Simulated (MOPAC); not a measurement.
**Geometry relaxation of Si₂H₄Cl₂O (charge +1) (part 1 of 3)**

- system: Si₂H₄Cl₂O, charge +1, multiplicity 2
- method: PM3, unrestricted (MOPAC 23.2.5)

The geometry was optimised with PM3.

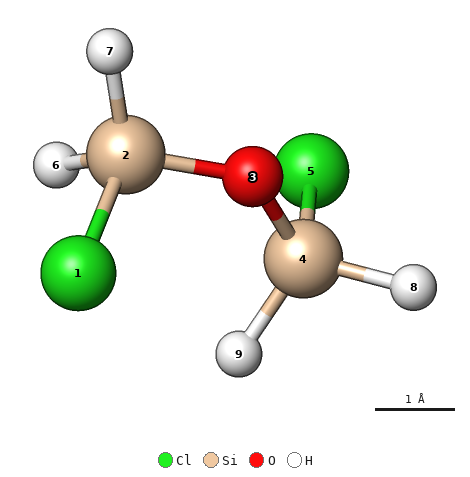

Fig. 1: The starting structure (ball-and-stick view, seen at a tilt; atoms are numbered from 1 in the order of the input).

## Input file (mol.mop)
```
PM3 GNORM=0.05 CYCLES=300 UHF DOUBLET CHARGE=1 DISP THREADS=1 AUX(PRECISION=6)
Cl2H4OSi2

Cl    -2.139144 +1     1.408569 +1     1.264669 +1
Si    -0.064860 +1     1.231072 +1     0.866128 +1
O      0.140115 +1    -0.333609 +1     0.348468 +1
Si    -0.049262 +1    -0.885666 +1    -1.206373 +1
Cl     1.819842 +1    -0.536427 +1    -2.143084 +1
H      0.265055 +1     2.293771 +1    -0.137123 +1
H      0.652233 +1     1.459555 +1     2.160168 +1
H     -0.277537 +1    -2.365079 +1    -1.219303 +1
H     -1.074876 +1    -0.166888 +1    -2.028636 +1
```

Hardware: 1 thread of Arm Neoverse N1, 16 GiB of memory available, shared host.

Launch command:
```bash
mopac mol.mop
```

## The program's output
```
MOPAC v23.2.5
PM3 CALCULATION RESULTS

 *  PM3        - The PM3 Hamiltonian to be used
 *  DOUBLET    - SPIN STATE DEFINED AS A DOUBLET
 *  UHF        - UNRESTRICTED HARTREE-FOCK CALCULATION
 *
 *
 *
 *                 CHARGE ON SYSTEM = +1
 *
 *
 *
 *  THREADS=1  - MULTI-THREADING NOT USED
 *  CYCLES=    - DO A MAXIMUM OF 300 STEPS
 *  GNORM      - EXIT WHEN GRADIENT NORM DROPS BELOW 0.050
 *  AUX        - OUTPUT AUXILIARY INFORMATION
 *  DISP       - PRINT DISPERSION AND HYDROGEN BOND ENERGIES
PM3 GNORM=0.05 CYCLES=300 UHF DOUBLET CHARGE=1 DISP THREADS=1 AUX(PRECISION=6)
 Cl2H4OSi2

   ATOM   CHEMICAL          X               Y               Z
  NUMBER   SYMBOL      (ANGSTROMS)     (ANGSTROMS)     (ANGSTROMS)

     1      Cl         -2.13914400  *   1.40856900  *   1.26466900  *
     2      Si         -0.06486000  *   1.23107200  *   0.86612800  *
     3       O          0.14011500  *  -0.33360900  *   0.34846800  *
     4      Si         -0.04926200  *  -0.88566600  *  -1.20637300  *
     5      Cl          1.81984200  *  -0.53642700  *  -2.14308400  *
     6       H          0.26505500  *   2.29377100  *  -0.13712300  *
     7       H          0.65223300  *   1.45955500  *   2.16016800  *
     8       H         -0.27753700  *  -2.36507900  *  -1.21930300  *
     9       H         -1.07487600  *  -0.16688800  *  -2.02863600  *

          CARTESIAN COORDINATES

    NO.       ATOM           X           Y           Z

     1        Cl         -2.1391      1.4086      1.2647
     2        Si         -0.0649      1.2311      0.8661
     3         O          0.1401     -0.3336      0.3485
     4        Si         -0.0493     -0.8857     -1.2064
     5        Cl          1.8198     -0.5364     -2.1431
     6         H          0.2651      2.2938     -0.1371
     7         H          0.6522      1.4596      2.1602
     8         H         -0.2775     -2.3651     -1.2193
     9         H         -1.0749     -0.1669     -2.0286

           Empirical Formula: H4 O Cl2 Si2  =     9 atoms

      MOLECULAR POINT GROUP   :   C2

 DOUBLET STATE CALCULATION

          UHF CALCULATION, NO. OF ALPHA ELECTRONS =   16
                           NO. OF BETA  ELECTRONS =   15

          Geometry optimization using EF

          DIAGONAL MATRIX USED AS START HESSIAN
```

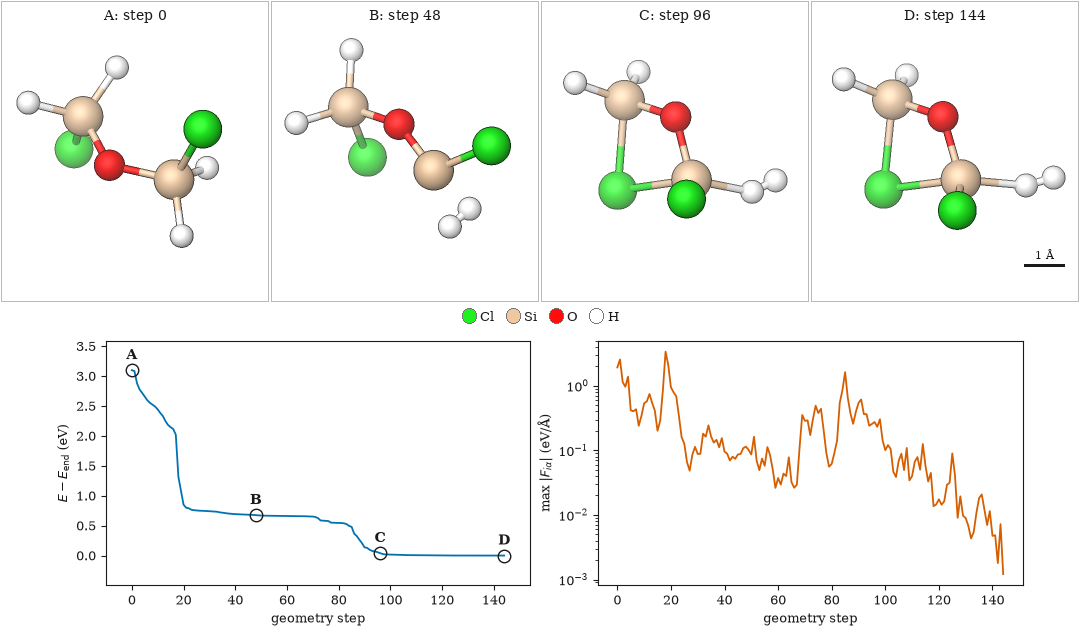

Fig. 2: Frames of the relaxation (ball-and-stick view, seen at a tilt) above the curves, on which the letters mark them (steps are counted from 0).

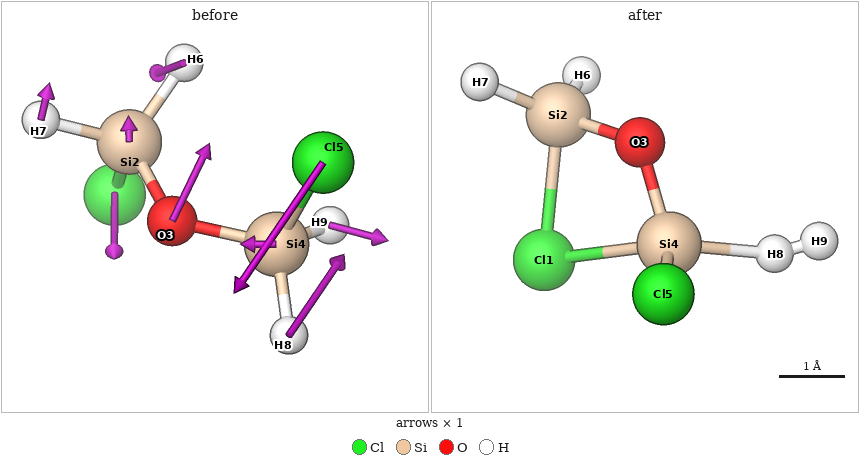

Fig. 3: Before (left) and after (right) the relaxation, at one scale (ball-and-stick view, seen at a tilt). The pink arrows give the displacements, at true length. The energy falls by 3.099 eV in 144 geometry steps. The largest force component goes from 1.9 to 0.0012 eV/Å. Cl5 moves most after the best rigid fit: 2.48 Å. Largest moves by element: Cl 2.48 Å, H 1.91 Å, O 1.35 Å, Si 0.58 Å. Among the contacts that change: H8–H9 2.474 → 0.723 Å, Cl1–Si4 3.967 → 2.393 Å, Si4–H9 1.498 → 2.439 Å, Si4–H8 1.497 → 1.765 Å. New bonds form: Cl1–Si4 (3.97 → 2.39 Å), H8–H9 (2.47 → 0.72 Å). Bonds break: Si4–H9 (1.50 → 2.44 Å). Among the angles that change: Cl1–Si2–O3 105.0° → 84.8°, O3–Si4–Cl5 105.0° → 113.4°, Si2–O3–Si4 126.2° → 118.3°. (Atoms are counted from 1 in the order of the input.)

```
 CYCLE:     1 TIME:   0.102 TIME LEFT:  2.00D  GRAD.:    76.321 HEAT:  50.95030
 CYCLE:     2 TIME:   0.008 TIME LEFT:  2.00D  GRAD.:   105.935 HEAT:  50.60406
 CYCLE:     3 TIME:   0.008 TIME LEFT:  2.00D  GRAD.:    46.253 HEAT:  45.89906
 CYCLE:     4 TIME:   0.008 TIME LEFT:  2.00D  GRAD.:    45.077 HEAT:  43.51496
 CYCLE:     5 TIME:   0.000 TIME LEFT:  2.00D  GRAD.:    49.799 HEAT:  42.16443
 CYCLE:     6 TIME:   0.008 TIME LEFT:  2.00D  GRAD.:    26.242 HEAT:  40.72062
 CYCLE:     7 TIME:   0.000 TIME LEFT:  2.00D  GRAD.:    21.601 HEAT:  39.34182
 CYCLE:     8 TIME:   0.008 TIME LEFT:  2.00D  GRAD.:    18.813 HEAT:  38.37181
 CYCLE:     9 TIME:   0.000 TIME LEFT:  2.00D  GRAD.:    14.577 HEAT:  37.66046
 CYCLE:    10 TIME:   0.008 TIME LEFT:  2.00D  GRAD.:    16.243 HEAT:  36.89849
[... 125 lines of further cycles ...]
 CYCLE:   136 TIME:   0.008 TIME LEFT:  2.00D  GRAD.:     0.786 HEAT: -20.51083
 CYCLE:   137 TIME:   0.000 TIME LEFT:  2.00D  GRAD.:     0.898 HEAT: -20.51179
 CYCLE:   138 TIME:   0.008 TIME LEFT:  2.00D  GRAD.:     0.505 HEAT: -20.51193
 CYCLE:   139 TIME:   0.000 TIME LEFT:  2.00D  GRAD.:     0.319 HEAT: -20.51204
 CYCLE:   140 TIME:   0.008 TIME LEFT:  2.00D  GRAD.:     0.468 HEAT: -20.51240
 CYCLE:   141 TIME:   0.000 TIME LEFT:  2.00D  GRAD.:     0.202 HEAT: -20.51254
 CYCLE:   142 TIME:   0.008 TIME LEFT:  2.00D  GRAD.:     0.254 HEAT: -20.51243
 CYCLE:   143 TIME:   0.000 TIME LEFT:  2.00D  GRAD.:     0.097 HEAT: -20.51284
 CYCLE:   144 TIME:   0.008 TIME LEFT:  2.00D  GRAD.:     0.285 HEAT: -20.51318
 CYCLE:   145 TIME:   0.000 TIME LEFT:  2.00D  GRAD.:     0.046 HEAT: -20.51322

     GRADIENT =  0.04634 IS LESS THAN CUTOFF =  0.05000

 -------------------------------------------------------------------------------
 PM3 GNORM=0.05 CYCLES=300 UHF DOUBLET CHARGE=1 DISP THREADS=1 AUX(PRECISION=6)
 Cl2H4OSi2

     GEOMETRY OPTIMISED USING EIGENVECTOR FOLLOWING (EF).
     SCF FIELD WAS ACHIEVED

                              PM3 CALCULATION

          FINAL HEAT OF FORMATION =        -20.51322 KCAL/MOL =     -85.82733 KJ/MOL

          TOTAL ENERGY            =     -26105.14484 KCAL/MOL = ELECTRONIC ENERGY + CORE-CORE REPULSION
          ENERGY OF ATOMS         =      26084.63162 KCAL/MOL
                              SUM =        -20.51322 KCAL/MOL
          DISPERSION ENERGY       =          0.00000 KCAL/MOL
                              SUM =        -20.51322 KCAL/MOL = FINAL HEAT OF FORMATION

          TOTAL ENERGY            =      -1132.02622 EV
          ELECTRONIC ENERGY       =      -3074.93675 EV
          CORE-CORE REPULSION     =       1942.91053 EV
          COSMO AREA              =        154.26 SQUARE ANGSTROMS
          COSMO VOLUME            =        152.67 CUBIC ANGSTROMS

          GRADIENT NORM           =          0.04634          =       0.01545 PER ATOM
          IONIZATION POTENTIAL    =         12.024735 EV
          ALPHA SOMO LUMO (EV)    =        -12.025 -5.263
          BETA  SOMO LUMO (EV)    =        -14.596 -6.255
          NO. OF ALPHA ELECTRONS  =         16
          NO. OF BETA  ELECTRONS  =         15
          MOLECULAR WEIGHT        =        147.1080         POINT GROUP:  C1

          MOLECULAR DIMENSIONS (Angstroms)

            Atom       Atom       Distance
            H     9    H     7     5.81831
            H     6   Cl     5     4.99432
           Cl     1    O     3     2.65519

          SCF CALCULATIONS        =        155

          WALL-CLOCK TIME         =      0.703 SECONDS
          COMPUTATION TIME        =      0.497 SECONDS

   ATOM   CHEMICAL          X               Y               Z
  NUMBER   SYMBOL      (ANGSTROMS)     (ANGSTROMS)     (ANGSTROMS)

     1      Cl         -1.34823867  *  -0.26909528  *   0.95873343  *
     2      Si         -0.01099556  *   1.56570630  *   1.17233640  *
     3       O          0.56535228  *   1.13295023  *  -0.33010117  *
     4      Si         -0.16946327  *  -0.10323091  *  -1.11721567  *
     5      Cl          1.04960639  *  -1.57166046  *  -1.56794264  *
     6       H         -0.89308571  *   2.75648765  *   1.22896990  *
     7       H          0.91454819  *   1.35809197  *   2.31196732  *
     8       H         -0.94100035  *   0.52625962  *  -2.57409260  *
     9       H         -0.98223794  *   0.93050085  *  -3.17183599  *

                             CARTESIAN COORDINATES

   1   Cl       -1.348238673    -0.269095278     0.958733426
   2   Si       -0.010995557     1.565706304     1.172336397
   3    O        0.565352279     1.132950233    -0.330101175
   4   Si       -0.169463273    -0.103230913    -1.117215671
   5   Cl        1.049606387    -1.571660459    -1.567942640
   6    H       -0.893085714     2.756487647     1.228969904
   7    H        0.914548188     1.358091968     2.311967319
   8    H       -0.941000350     0.526259624    -2.574092598
   9    H       -0.982237941     0.930500850    -3.171835985

           Empirical Formula: H4 O Cl2 Si2  =     9 atoms

      MOLECULAR POINT GROUP   :   C1

          ALPHA EIGENVALUES
 -59.98255 -59.46871 -40.27291 -22.74913 -20.82848 -19.58617 -18.80892 -18.18802
 -17.07080 -16.12067 -15.70025 -15.40659 -15.08839 -14.83167 -14.61062 -12.02473
  -5.26302  -4.99006  -3.91873  -3.47174  -2.51693  -2.02750  -1.51389  -0.44568

           BETA EIGENVALUES
 -59.73159 -59.11454 -40.25757 -22.42181 -20.75071 -19.48367 -18.62457 -18.12479
 -16.88891 -16.00192 -15.63860 -15.36921 -14.93068 -14.78934 -14.59558  -6.25467
  -4.97748  -4.61421  -3.61504  -2.98500  -2.25362  -1.91896  -1.49505  -0.25725

              NET ATOMIC CHARGES AND DIPOLE CONTRIBUTIONS

  ATOM NO.   TYPE          CHARGE      No. of ELECS.   s-Pop       p-Pop
    1         Cl          -0.262266        7.2623     1.96582     5.29644
    2         Si           1.132064        2.8679     0.92722     1.94072
    3          O          -0.657642        6.6576     1.74832     4.90932
    4         Si           1.086517        2.9135     1.23084     1.68264
    5         Cl          -0.189542        7.1895     1.96555     5.22399
    6          H          -0.114440        1.1144     1.11444
    7          H          -0.103406        1.1034     1.10341
    8          H           0.002716        0.9973     0.99728
    9          H           0.106000        0.8940     0.89400
 DIPOLE           X         Y         Z       TOTAL
 POINT-CHG.    -2.184     4.471    -0.766     5.035
 HYBRID         1.104     0.591     0.077     1.254
 SUM           -1.081     5.062    -0.689     5.222

          ATOMIC ORBITAL ELECTRON POPULATIONS

     Atom    s        px        py        pz
    1 Cl   1.96582   1.85381   1.71236   1.73027
    2 Si   0.92722   0.63862   0.65114   0.65096
    3  O   1.74832   1.76224   1.65361   1.49347
    4 Si   1.23084   0.62495   0.52771   0.52999
    5 Cl   1.96555   1.70446   1.63386   1.88567
    6  H   1.11444
    7  H   1.10341
    8  H   0.99728
    9  H   0.89400

                    (SZ)    =    0.500000
                    (S**2)  =    0.757744

          ATOMIC ORBITAL SPIN POPULATIONS

    Atom   Total    s     px     py     pz
         Atomic
    1 Cl  0.0790  0.001 -0.001 -0.001  0.080
    2 Si -0.0081 -0.002 -0.003 -0.001 -0.002
    3  O  0.0489 -0.002  0.045 -0.006  0.012
    4 Si  0.6849  0.403  0.221 -0.001  0.063
    5 Cl  0.1146  0.000  0.113  0.015 -0.014
    6  H -0.0012 -0.001
    7  H  0.0057  0.006
    8  H -0.0228 -0.023
    9  H  0.0989  0.099

 *                    *
 * JOB ENDED NORMALLY *
 *                    *

 TOTAL JOB TIME:             0.71 SECONDS

 == MOPAC DONE ==
```

## Trajectory as extended XYZ (Å, eV, eV/Å), 50 of the 145 frames kept, from step=0 to step=144
```
9
Properties=species:S:1:pos:R:3:forces:R:3 step=0 energy=2.20941
Cl   -2.1391    1.4086    1.2647    0.3066  -0.1513  -0.1728
Si   -0.0649    1.2311    0.8661   -0.4306   0.8847   0.9772
O     0.1401   -0.3336    0.3485   -0.0768  -0.4809  -1.9229
Si   -0.0493   -0.8857   -1.2064    0.9576   0.3426   1.7605
Cl    1.8198   -0.5364   -2.1431   -0.6250  -0.1240   0.2045
H     0.2651    2.2938   -0.1371    0.0857  -0.2447  -0.0854
H     0.6522    1.4596    2.1602    0.0427  -0.0445  -0.0901
H    -0.2775   -2.3651   -1.2193   -0.1386  -0.0520  -0.3697
H    -1.0749   -0.1669   -2.0286   -0.1215  -0.1298  -0.3012
9
Properties=species:S:1:pos:R:3:forces:R:3 step=3 energy=1.88699
Cl   -2.1132    1.3918    1.2434   -0.0741  -0.1093  -0.0168
Si   -0.0832    1.2545    0.9246   -0.0092   0.9648   0.6303
O     0.1211   -0.2564    0.2826   -0.3116  -0.6003  -0.8887
Si    0.0219   -0.9157   -1.1870    0.8042  -0.1826   0.3937
Cl    1.7612   -0.5542   -2.1306   -0.2495   0.1145  -0.0408
H     0.2719    2.2549   -0.1186    0.1009   0.0912  -0.0192
H     0.6652    1.4476    2.1983    0.0253  -0.0680  -0.0218
H    -0.3003   -2.3611   -1.3168   -0.3983   0.0757  -0.1439
H    -1.0813   -0.1879   -2.0838    0.1124  -0.2861   0.1071
9
Properties=species:S:1:pos:R:3:forces:R:3 step=6 energy=1.70602
Cl   -2.1161    1.3992    1.2246   -0.0996  -0.0369   0.0853
Si   -0.0827    1.2871    0.9798    0.0223   0.1050   0.0894
O     0.0578   -0.2124    0.2311   -0.1219   0.1154   0.3377
Si    0.1020   -0.9745   -1.1509    0.4027  -0.2931  -0.3562
Cl    1.7383   -0.5537   -2.1731    0.0310   0.1362  -0.0574
H     0.2934    2.2701   -0.0603    0.1494   0.2685  -0.0024
H     0.6799    1.4091    2.2654   -0.0829  -0.1317  -0.1630
H    -0.3723   -2.3485   -1.4169   -0.3220   0.0474   0.0576
H    -1.0653   -0.2612   -2.0234    0.0210  -0.2107   0.0091
9
Properties=species:S:1:pos:R:3:forces:R:3 step=9 energy=1.60007
Cl   -2.1419    1.4432    1.2546    0.1405  -0.0013   0.0404
Si   -0.0882    1.2987    0.9778   -0.1948  -0.0102  -0.0042
O    -0.0375   -0.1975    0.1983    0.3102   0.0649  -0.0545
Si    0.2069   -1.0435   -1.1257   -0.1451   0.2381   0.1003
Cl    1.7495   -0.5368   -2.2239    0.1022   0.0013   0.0817
H     0.3505    2.3852    0.0532    0.0401  -0.0440  -0.0137
H     0.6814    1.3011    2.2552   -0.0598  -0.1162  -0.0307
H    -0.5150   -2.3034   -1.4512   -0.0639   0.2092   0.0355
H    -1.0404   -0.4305   -1.9600   -0.1293  -0.3418  -0.1548
9
Properties=species:S:1:pos:R:3:forces:R:3 step=12 energy=1.44281
Cl   -2.1335    1.4544    1.3588   -0.1930   0.0430  -0.1185
Si   -0.1632    1.3211    0.9102    0.6588  -0.0975   0.3309
O     0.0041   -0.1832    0.1717   -0.2365   0.7448   0.1700
Si    0.2214   -0.9694   -1.1587   -0.3759   0.1245  -0.5735
Cl    1.7975   -0.5750   -2.1834    0.3387  -0.0576  -0.1752
H     0.4176    2.4741    0.1277   -0.2962  -0.2592  -0.0542
H     0.6422    1.0984    2.1222    0.0999   0.2385   0.4647
H    -0.6915   -2.1070   -1.3775   -0.2561  -0.5404  -0.3527
H    -1.0718   -0.9195   -2.1965    0.2603  -0.1961   0.3085
```
